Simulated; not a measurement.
# Geometry relaxation, with input and output: La2Hg2S (part 1 of 2)

- system: La2Hg2S (slab, 5 atoms in the cell)
- method: DFT PBEsol, scalar-relativistic, plane waves, PAW, no spin polarisation

The input holds or restrains some coordinates. Forces given for the steps count only the free coordinates. It belongs to a series of runs on one base structure; here: S over the place (0/4, 1/4) of the surface cell, its height relaxed. Figures and captions count atoms from 1; the log counts them from 0 in places.

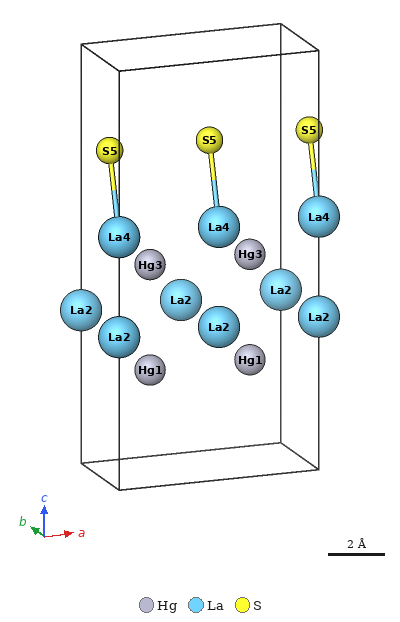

*The structure as given in the input (ball-and-stick view of the 2 × 1 repeat of the cell, with the vacuum cut short, seen slightly off an axis; atoms are numbered from 1 in the order of the input). An atom can appear more than once, as a periodic image.*

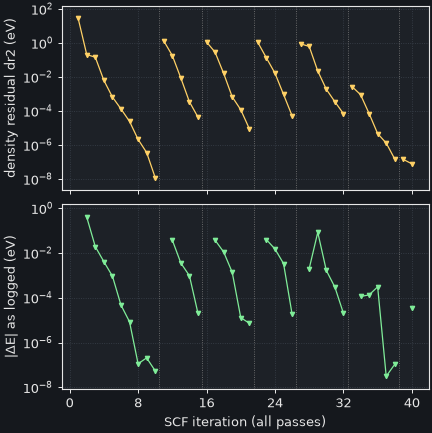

*Convergence of the self-consistent field: density residual dr2 and size of the energy change against the SCF iteration. The dotted lines part the SCF passes of the relaxation: geometry steps, rejected trials and re-solves on a re-selected basis.*

The 7 passes take 2 to 10 iterations each, 40 in all.

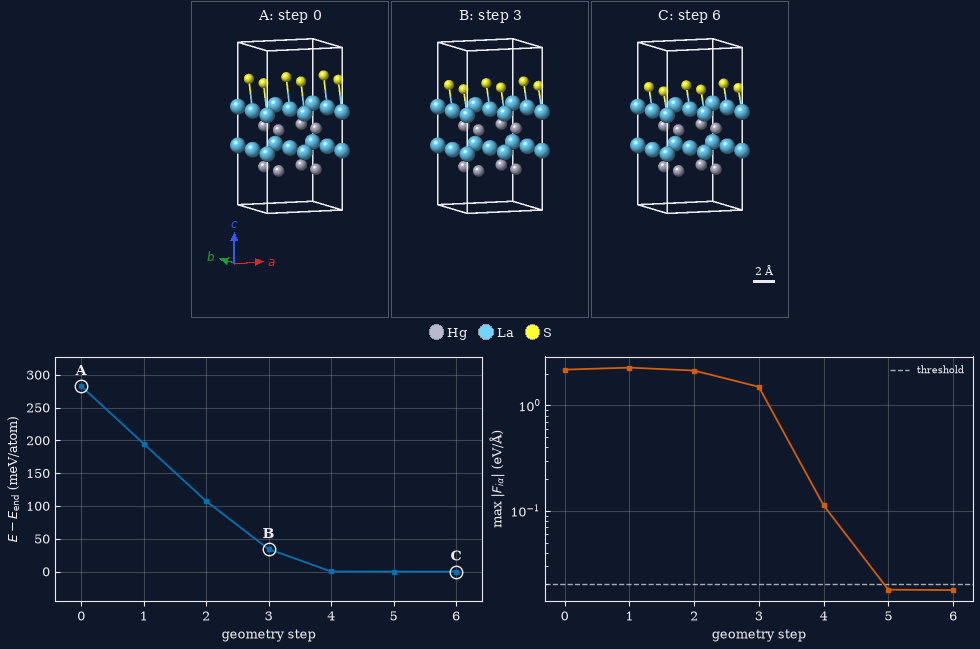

*Frames of the restrained relaxation (ball-and-stick view of the 2 × 2 repeat of the cell, with the vacuum cut short, seen slightly off an axis) above the curves, on which the letters mark them (the first geometry is step 0 here and step 1 in the log).*

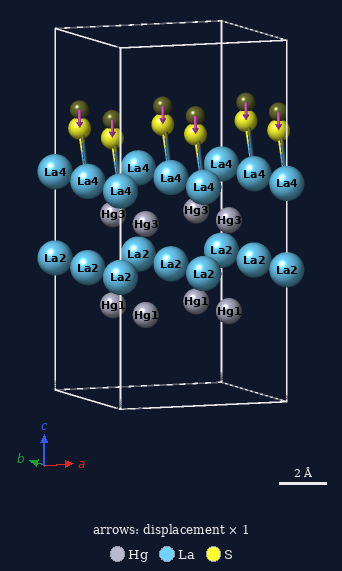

*Start (faint) and end (solid) with the displacements as pink arrows, at true length (ball-and-stick view of the 2 × 2 repeat of the cell, with the vacuum cut short, seen slightly off an axis).*

Over 6 geometry steps the energy falls by 283 meV per atom. Largest force component: 2.2 eV/Å at the start, 0.018 eV/Å at the end. The atom that moves furthest is S5 (0.79 Å). Hg and La stay in place. The lattice vectors keep their values. Distances before and after: La4–S5 3.131 → 2.391 Å. (Atoms are counted from 1 in the order of the input.)

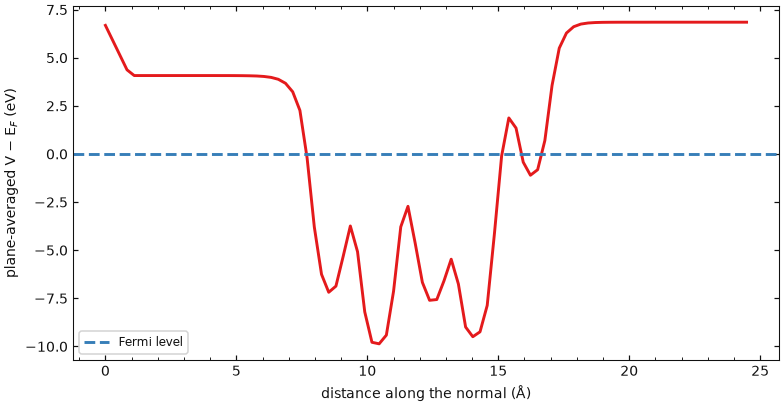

*Plane average of the electrostatic potential energy of an electron across the cell, from the Fermi level.*

The vacuum level lies 6.85 eV above the Fermi level on the upper side and 4.08 eV on the lower.

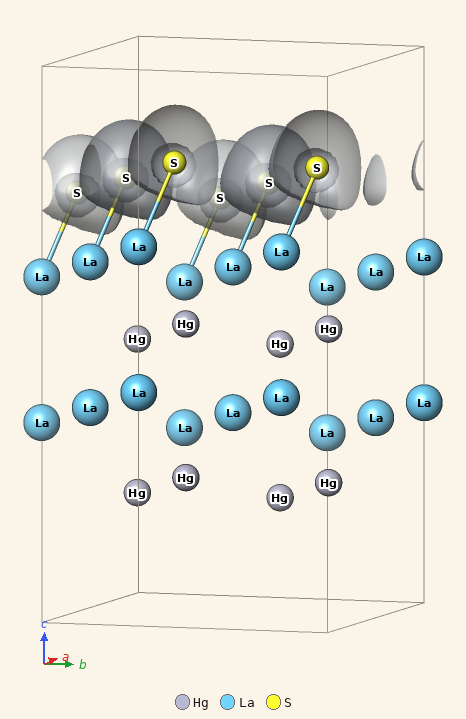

*Isosurface of the ELF at 0.75 (grey), seen at an oblique angle. Core shells and regions of very low density are left out. Sticks mark near contacts.*

Along the contacts the grid gives the following. La–S (2.39 Å): the ELF peaks at about 0.80 in the valence shell of S, 0.7 Å from its nucleus, and drops to about 0.50 between the two atoms. La–Hg (3.21 Å): the ELF is about 0.15 at the midpoint; no localised pair between them. Core electrons are frozen (PAW), so the fields are smoothed inside the atomic spheres.

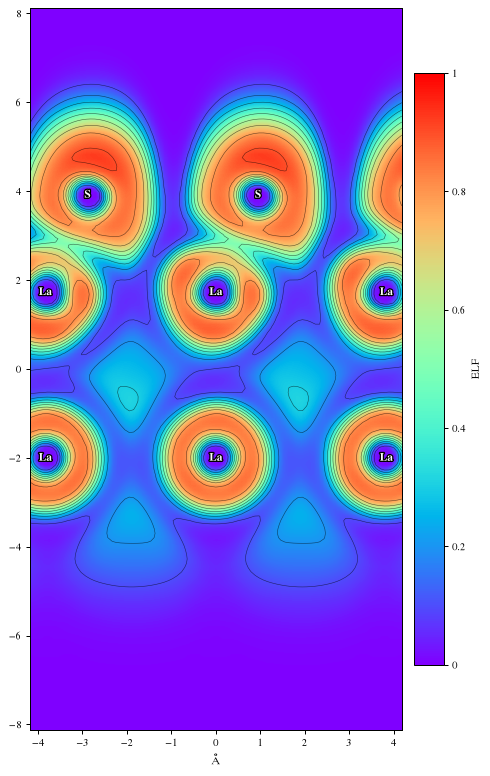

*Electron localisation function on the (100) plane of the calculation cell, a cut from vacuum to vacuum.*

The section cuts through La and S sites. La–S (2.39 Å): the ELF peaks at about 0.80 in the valence shell of S, 0.7 Å from its nucleus, and drops to about 0.50 between the two atoms. The strong features right at La lie inside the PAW spheres (semicore, d or f shells) and say nothing about bonding.

These pictures come from the run below.

The input
```yaml
crystal:
  lattice:
    - [3.8369977981, 0.0, 0.0]
    - [0.0, 3.8369977981, 0.0]
    - [0.0, 0.0, 24.7554966972]
  atoms:
    - { symbol: Hg, position: [0.5, 0.5, 0.3433580874] }
    - { symbol: La, position: [0.0, 0.0, 0.420855983] }
    - { symbol: Hg, position: [0.5, 0.5, 0.5021717153] }
    - { symbol: La, position: [0.0, 0.0, 0.5715121025] }
    - { symbol: S, position: [0.0, 0.25, 0.6918894085] }
basis:
  ecutwfc: 420
kpoints:
  mp_grid: { grid: [8, 8, 1] }
hamiltonian:
  xc: pbesol
scf:
  occupations: { method: gaussian, width: 0.1 }
output:
  forces: true
  eigenvalues: true
  write_density: true
  write_potential: true
  elf: true
  volumetric_format: npy
relax:
  adjacent_minimum: "off"
  f_tol: 0.02
  max_steps: 25
  constraints: [{ sites: [0, 1, 2, 3] }, { site: 4, fix: xy }]
efield:
  axis: 3
  dipole_correction: true
  ramp_width: 0.04
```

Command:
```bash
dft run input.yaml --threads 2 --pin off --max-ram 5632MiB --backend cpu --events-out ev --progress --plain --runs-dir out
```

What the program printed
```
Engine: dft, aarch64-unknown-linux-gnu
Pseudopotentials: kind: paw
Pseudopotential: Hg, paw, valence charge 20, recommended cutoff 420 eV (normal), Hg.paw
Pseudopotential: La, paw, valence charge 11, recommended cutoff 420 eV (normal), La.paw
Pseudopotential: S, paw, valence charge 6, recommended cutoff 420 eV (normal), S.paw
Functional definition: PBEsol
  exchange = pbesol_x
  correlation = pbesol_c
Crystal: 5 atoms, lattice volume = 364.464 Å³
Basis set: ecut = 420 eV, 7155 PW (Γ), exchange–correlation on 54×54×360 points (8 copies of the dense FFT grid, shifted against one another)
Bands: 41, of which v1, the nominal top of the filled ones, is band 34 counted from 1 (33 counted from 0)
Symmetry: 2 space group operations
Space group: Pm (ITA 6), of the structure as read, at distance tolerance 7.1e-5 Å
k-points: 25 of 64 (time reversal used)
Non-local potential: Hg, projectors of the file, l = 0: 3, l = 1: 2, l = 2: 2, l = 3: 1
Non-local potential: La, projectors of the file, l = 0: 3, l = 1: 2, l = 2: 2, l = 3: 3
Non-local potential: S, projectors of the file, l = 0: 2, l = 1: 2, l = 2: 2
PAW form: soft (Blöchl's): semilocal exchange-correlation on the pseudo side does not see the compensation charge
PAW frozen core: Hg, regenerated for the run's functional, and the local potential with it (the file was generated under x = pbe(κ = 0.804, μ = 0.2195149727645171), c = pbe(β = 0.06672455060314922))
PAW frozen core: La, regenerated for the run's functional, and the local potential with it (the file was generated under x = pbe(κ = 0.804, μ = 0.2195149727645171), c = pbe(β = 0.06672455060314922))
PAW frozen core: S, regenerated for the run's functional, and the local potential with it (the file was generated under x = pbe(κ = 0.804, μ = 0.2195149727645171), c = pbe(β = 0.06672455060314922))
PAW one-centre angular grid: Hg, 590 points (default); XC on 64 Gauss nodes
PAW one-centre angular grid: La, 590 points (default); XC on 64 Gauss nodes
PAW one-centre angular grid: S, 110 points (default); XC on 64 Gauss nodes
Initial density: superposition of atomic densities (neutral atoms: chi_scale 0, normalization atom), corrected by the library's trained network
Initial wavefunctions: pseudopotential atomic-orbital guess
Functional: x = pbesol(κ = 0.804, μ = 0.12345679012345678), c = pbesol(β = 0.046)
SCF iter   1: F=—  HF=-40543.697109 eV  |F-HF|=—  |Δ(HF+E_count)|=         —  Δρ=1.70e-2  dr2=2.74e1  ethr=1.77e-3  p=-0.306 e·Å  D=-1.52e-1 V/Å  ΔV_dip=3.76 eV  dr2_dipole=1.50e1  V_vac-E_F(+/−)=7.36/3.60 eV  ⟨swp⟩=11.3  Hψ=5333  notcnv=0
efield: sawtooth ramp at fractional position 0.9976 (placed from the atoms, in the widest stretch of the axis that holds none; the zero of the levels goes with the place), width 0.0400; the density the first Hamiltonian is built on has a dipole p = -0.306 e·Å; the dipole correction subtracts the counter field D = -1.52e-1 V/Å, which shifts the + side's vacuum level by +3.76 eV against the − side's; the planar-averaged density in the ramp window peaks in size at 1.4e-5 e/Å³
preconditioner: auto → LDOS  [metal: Δε(μ)=0.019 eV  Ē_g=9.143 eV  σ=0.100 eV  W_gap=0.11  n_scr=52 (ndim 8)  ℏωp=13.5 eV  f_vac=0.529  D(μ)=6.67/eV (n_scr^D=42)  β→1.0]
SCF iter   2: F=—  HF=-40543.299604 eV  |F-HF|=—  |Δ(HF+E_count)|=   3.98e-1  Δρ=5.09e-3  dr2=2.07e-1  ethr=1.77e-3  p=-0.260 e·Å  D=-1.29e-1 V/Å  ΔV_dip=3.19 eV  dr2_dipole=6.86e-2  V_vac-E_F(+/−)=7.16/3.97 eV  ⟨swp⟩=4.1  Hψ=1644  notcnv=0  defer=27
SCF iter   3: F=—  HF=-40543.280420 eV  |F-HF|=—  |Δ(HF+E_count)|=   1.92e-2  Δρ=2.77e-3  dr2=1.45e-1  ethr=3.05e-4  p=-0.248 e·Å  D=-1.23e-1 V/Å  ΔV_dip=3.05 eV  dr2_dipole=4.08e-2  V_vac-E_F(+/−)=7.09/4.04 eV  ⟨swp⟩=3.8  Hψ=1688  notcnv=0  defer=30
SCF iter   4: F=—  HF=-40543.276315 eV  |F-HF|=—  |Δ(HF+E_count)|=   4.10e-3  Δρ=7.09e-4  dr2=6.34e-3  ethr=2.13e-4  p=-0.247 e·Å  D=-1.23e-1 V/Å  ΔV_dip=3.04 eV  dr2_dipole=4.72e-4  V_vac-E_F(+/−)=7.08/4.05 eV  ⟨swp⟩=1.8  Hψ=1223  notcnv=0  defer=26
SCF iter   5: F=—  HF=-40543.275387 eV  |F-HF|=—  |Δ(HF+E_count)|=   9.29e-4  Δρ=2.88e-4  dr2=6.62e-4  ethr=9.32e-6  p=-0.244 e·Å  D=-1.21e-1 V/Å  ΔV_dip=3.00 eV  dr2_dipole=2.06e-4  V_vac-E_F(+/−)=7.08/4.07 eV  ⟨swp⟩=2.4  Hψ=1512  notcnv=0  defer=24
SCF iter   6: F=—  HF=-40543.275339 eV  |F-HF|=—  |Δ(HF+E_count)|=   4.73e-5  Δρ=1.16e-4  dr2=1.32e-4  ethr=9.73e-7  p=-0.243 e·Å  D=-1.21e-1 V/Å  ΔV_dip=2.99 eV  dr2_dipole=1.40e-5  V_vac-E_F(+/−)=7.07/4.08 eV  ⟨swp⟩=2.3  Hψ=1581  notcnv=0  defer=24
SCF iter   7: F=—  HF=-40543.275331 eV  |F-HF|=—  |Δ(HF+E_count)|=   8.47e-6  Δρ=4.87e-5  dr2=2.45e-5  ethr=1.94e-7  p=-0.243 e·Å  D=-1.20e-1 V/Å  ΔV_dip=2.98 eV  dr2_dipole=6.01e-6  V_vac-E_F(+/−)=7.06/4.08 eV  ⟨swp⟩=2.1  Hψ=1502  notcnv=0  defer=24
iter 8 did not close the SCF: its close was put off until two iterations running show no level that it waits for move by more than its bar (scf_convergence_deferred on its scf_iter line)
SCF iter   8: F=-40543.275329 eV  HF=-40543.275331 eV  |F-HF|=2.12e-6  |Δ(HF+E_count)|=   1.13e-7  Δρ=1.38e-5  dr2=2.14e-6  ethr=1.47e-8  p=-0.243 e·Å  D=-1.20e-1 V/Å  ΔV_dip=2.98 eV  dr2_dipole=7.07e-7  V_vac-E_F(+/−)=7.06/4.08 eV  ⟨swp⟩=31.7  Hψ=13756  notcnv=0
iter 9 did not close the SCF: its close was put off until two iterations running show no level that it waits for move by more than its bar (scf_convergence_deferred on its scf_iter line)
SCF iter   9: F=-40543.275331 eV  HF=-40543.275331 eV  |F-HF|=3.63e-7  |Δ(HF+E_count)|=   2.06e-7  Δρ=4.36e-6  dr2=3.60e-7  ethr=3.14e-9  p=-0.243 e·Å  D=-1.20e-1 V/Å  ΔV_dip=2.98 eV  dr2_dipole=1.30e-7  V_vac-E_F(+/−)=7.06/4.08 eV  ⟨swp⟩=13.5  Hψ=9049  notcnv=0
SCF iter  10: F=-40543.275331 eV  HF=-40543.275331 eV  |F-HF|=1.40e-8  |Δ(HF+E_count)|=   5.44e-8  Δρ=1.68e-6  dr2=1.21e-8  ethr=5.29e-10  p=-0.243 e·Å  D=-1.20e-1 V/Å  ΔV_dip=2.98 eV  dr2_dipole=5.03e-11  V_vac-E_F(+/−)=7.06/4.08 eV  ⟨swp⟩=10.6  Hψ=8170  notcnv=0
SCF 1 converged in 10 iterations: F = -40543.275331 eV  dr2 = 1.21e-8
  greatest PAW one-centre occupation: 1.000 electrons in one spin orbital (limit 2), on the Hg atom at site 2 (counted from 0), in its partial waves of l = 0
relax step   1: F+E_penalty+E_count = -40543.27533098 eV  Δ(F+E_penalty+E_count) = +0.000e0 eV  max|allowed force component| = 2.188e0 eV/Å  Δτ_max = 0.0000 Å  (10 SCF iters, dr2 threshold 1.00e-5 eV, accepted)
Initial density: handed on by an earlier stage of this run
Initial wavefunctions: those handed on with the density
iter 1 solved again at ethr=1.94e-3 eV; its pass at ethr=3.10e-3 eV (dr2=1.32e0 eV) is discarded
SCF iter   1: F=—  HF=-40543.756196 eV  |F-HF|=—  |Δ(HF+E_count)|=         —  Δρ=4.68e-3  dr2=1.32e0  ethr=1.94e-3  p=-0.243 e·Å  D=-1.20e-1 V/Å  ΔV_dip=2.98 eV  dr2_dipole=5.44e-1  V_vac-E_F(+/−)=7.14/4.16 eV  ⟨swp⟩=1.0  Hψ=2903  notcnv=0  defer=14
efield: sawtooth ramp at fractional position 0.9976 (handed on by an earlier solve), width 0.0400; the density the first Hamiltonian is built on has a dipole p = -0.243 e·Å; the dipole correction subtracts the counter field D = -1.20e-1 V/Å, which shifts the + side's vacuum level by +2.98 eV against the − side's; the planar-averaged density in the ramp window peaks in size at 5.6e-6 e/Å³
preconditioner: auto → LDOS  [metal: Δε(μ)=0.051 eV  Ē_g=9.136 eV  σ=0.100 eV  W_gap=0.28  n_scr=52 (ndim 8)  ℏωp=13.5 eV  f_vac=0.536  D(μ)=5.35/eV (n_scr^D=12)  β→1.0]
SCF iter   2: F=—  HF=-40543.718502 eV  |F-HF|=—  |Δ(HF+E_count)|=   3.77e-2  Δρ=2.06e-3  dr2=1.82e-1  ethr=1.94e-3  p=-0.247 e·Å  D=-1.23e-1 V/Å  ΔV_dip=3.04 eV  dr2_dipole=8.07e-2  V_vac-E_F(+/−)=7.07/4.03 eV  ⟨swp⟩=3.2  Hψ=1435  notcnv=0  defer=13
SCF iter   3: F=—  HF=-40543.714961 eV  |F-HF|=—  |Δ(HF+E_count)|=   3.54e-3  Δρ=6.79e-4  dr2=8.55e-3  ethr=2.67e-4  p=-0.245 e·Å  D=-1.21e-1 V/Å  ΔV_dip=3.01 eV  dr2_dipole=1.74e-3  V_vac-E_F(+/−)=7.08/4.07 eV  ⟨swp⟩=2.3  Hψ=1780  notcnv=0  defer=23
SCF iter   4: F=—  HF=-40543.713996 eV  |F-HF|=—  |Δ(HF+E_count)|=   9.66e-4  Δρ=1.95e-4  dr2=3.47e-4  ethr=1.26e-5  p=-0.244 e·Å  D=-1.21e-1 V/Å  ΔV_dip=3.00 eV  dr2_dipole=7.11e-5  V_vac-E_F(+/−)=7.07/4.07 eV  ⟨swp⟩=2.0  Hψ=1549  notcnv=0  defer=23
SCF iter   5: F=-40543.713969 eV  HF=-40543.714016 eV  |F-HF|=4.66e-5  |Δ(HF+E_count)|=   2.02e-5  Δρ=5.94e-5  dr2=4.34e-5  ethr=1.47e-7  p=-0.244 e·Å  D=-1.21e-1 V/Å  ΔV_dip=2.99 eV  dr2_dipole=1.47e-5  V_vac-E_F(+/−)=7.07/4.07 eV  ⟨swp⟩=29.7  Hψ=13212  notcnv=0
SCF 2 converged in 5 iterations: F = -40543.713969 eV  dr2 = 4.34e-5
  Residual-converged pass: ⟨swp⟩=1.1  Hψ=1127  notcnv=0  max |occ|·‖R‖ = 7.0e-9 eV (tolerance 1.0e-8 eV)  dr2=4.34e-5  dr2_onsite=4.69e-7  max |Δocc| = 2.2e-10
relax step   2: F+E_penalty+E_count = -40543.71396935 eV  Δ(F+E_penalty+E_count) = -4.386e-1 eV  max|allowed force component| = 2.287e0 eV/Å  Δτ_max = 0.1950 Å  (5 SCF iters, dr2 threshold 1.00e-4 eV, accepted)
iter 1 solved again at ethr=1.70e-3 eV; its pass at ethr=3.10e-3 eV (dr2=1.15e0 eV) is discarded
SCF iter   1: F=—  HF=-40544.201626 eV  |F-HF|=—  |Δ(HF+E_count)|=         —  Δρ=4.64e-3  dr2=1.15e0  ethr=1.70e-3  p=-0.244 e·Å  D=-1.21e-1 V/Å  ΔV_dip=2.99 eV  dr2_dipole=4.16e-1  V_vac-E_F(+/−)=7.14/4.15 eV  ⟨swp⟩=1.0  Hψ=3006  notcnv=0  defer=21
efield: sawtooth ramp at fractional position 0.9976 (handed on by an earlier solve), width 0.0400; the density the first Hamiltonian is built on has a dipole p = -0.244 e·Å; the dipole correction subtracts the counter field D = -1.21e-1 V/Å, which shifts the + side's vacuum level by +2.99 eV against the − side's; the planar-averaged density in the ramp window peaks in size at 5.7e-6 e/Å³
preconditioner: auto → LDOS  [metal: Δε(μ)=0.033 eV  Ē_g=9.173 eV  σ=0.100 eV  W_gap=0.18  n_scr=52 (ndim 8)  ℏωp=13.5 eV  f_vac=0.544  D(μ)=4.24/eV (n_scr^D=10)  β→1.0]
SCF iter   2: F=—  HF=-40544.164314 eV  |F-HF|=—  |Δ(HF+E_count)|=   3.73e-2  Δρ=2.52e-3  dr2=2.84e-1  ethr=1.69e-3  p=-0.245 e·Å  D=-1.21e-1 V/Å  ΔV_dip=3.01 eV  dr2_dipole=1.05e-1  V_vac-E_F(+/−)=7.00/4.00 eV  ⟨swp⟩=3.7  Hψ=1526  notcnv=0  defer=21
SCF iter   3: F=—  HF=-40544.153216 eV  |F-HF|=—  |Δ(HF+E_count)|=   1.11e-2  Δρ=7.58e-4  dr2=1.63e-2  ethr=4.18e-4  p=-0.244 e·Å  D=-1.21e-1 V/Å  ΔV_dip=3.00 eV  dr2_dipole=3.75e-3  V_vac-E_F(+/−)=7.06/4.07 eV  ⟨swp⟩=2.3  Hψ=1884  notcnv=0  defer=22
SCF iter   4: F=—  HF=-40544.151840 eV  |F-HF|=—  |Δ(HF+E_count)|=   1.38e-3  Δρ=2.11e-4  dr2=6.79e-4  ethr=2.40e-5  p=-0.242 e·Å  D=-1.20e-1 V/Å  ΔV_dip=2.98 eV  dr2_dipole=1.18e-4  V_vac-E_F(+/−)=7.04/4.07 eV  ⟨swp⟩=2.0  Hψ=1555  notcnv=0  defer=22
SCF iter   5: F=—  HF=-40544.151827 eV  |F-HF|=—  |Δ(HF+E_count)|=   1.30e-5  Δρ=8.76e-5  dr2=1.18e-4  ethr=9.98e-7  p=-0.243 e·Å  D=-1.21e-1 V/Å  ΔV_dip=2.99 eV  dr2_dipole=3.76e-5  V_vac-E_F(+/−)=7.06/4.07 eV  ⟨swp⟩=3.0  Hψ=1630  notcnv=0  defer=22
SCF iter   6: F=-40544.151813 eV  HF=-40544.151820 eV  |F-HF|=6.91e-6  |Δ(HF+E_count)|=   7.26e-6  Δρ=2.93e-5  dr2=9.07e-6  ethr=1.47e-7  p=-0.243 e·Å  D=-1.21e-1 V/Å  ΔV_dip=2.99 eV  dr2_dipole=1.42e-6  V_vac-E_F(+/−)=7.05/4.07 eV  ⟨swp⟩=27.0  Hψ=12235  notcnv=0
SCF 3 converged in 6 iterations: F = -40544.151813 eV  dr2 = 9.07e-6
relax step   3: F+E_penalty+E_count = -40544.15181308 eV  Δ(F+E_penalty+E_count) = -4.378e-1 eV  max|allowed force component| = 2.146e0 eV/Å  Δτ_max = 0.1950 Å  (6 SCF iters, dr2 threshold 1.00e-4 eV, accepted)
iter 1 solved again at ethr=1.57e-3 eV; its pass at ethr=3.10e-3 eV (dr2=1.07e0 eV) is discarded
```

Timing: the PBEsol relaxation behind this (5 atoms in its input) needed 5 min (wall time) on 2 threads of Arm Neoverse N1, with a peak memory of 0.74 GiB. The host was shared with other jobs. The program was a development build.
